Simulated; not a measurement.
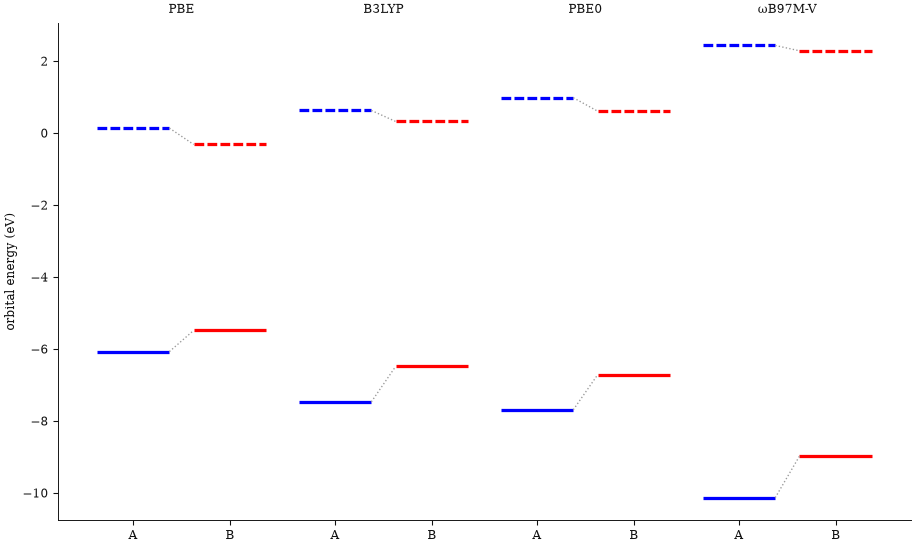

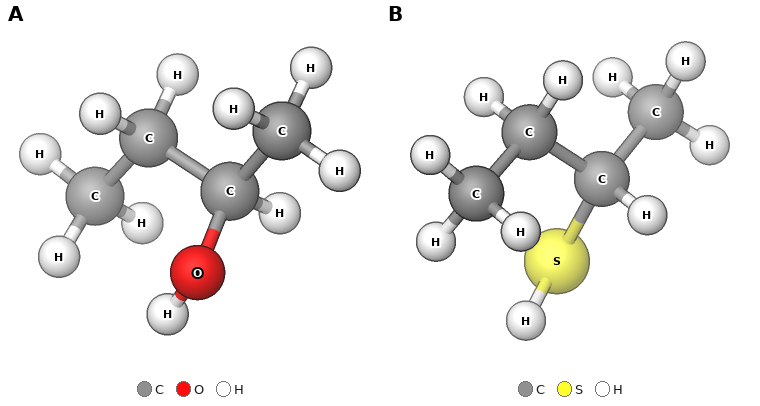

One change: A, C₄H₁₀O (SMILES CC[C@@H](C)O), becomes B, C₄H₁₀S (SMILES CC[C@H](C)S). OH on C is replaced by SH. HOMO (solid) and LUMO (dashed) computed in def2-TZVPP at PBE0-D4/def2-TZVP geometries, both minima by their frequencies, gas phase. Empty levels above zero depend strongly on the basis.

**What does the change do to HOMO and LUMO?**

PBE: the HOMO rises by 0.59 eV, the LUMO falls by 0.45 eV, and the separation goes from 6.21 to 5.17 eV. B3LYP: the HOMO rises by 0.98 eV, the LUMO falls by 0.31 eV, and the separation goes from 8.10 to 6.81 eV. PBE0: the HOMO rises by 0.97 eV, the LUMO falls by 0.37 eV, and the separation goes from 8.67 to 7.33 eV. ωB97M-V: the HOMO rises by 1.15 eV, the LUMO falls by 0.15 eV, and the separation goes from 12.57 to 11.26 eV.

**Do the functionals agree on the effect?**

They agree on the direction for both levels; the HOMO shift lies between 0.59 and 1.15 eV and the LUMO shift between −0.45 and −0.15 eV, while the separations themselves differ by up to 6.4 eV between functionals.

Caveats: one conformer of each flexible molecule.
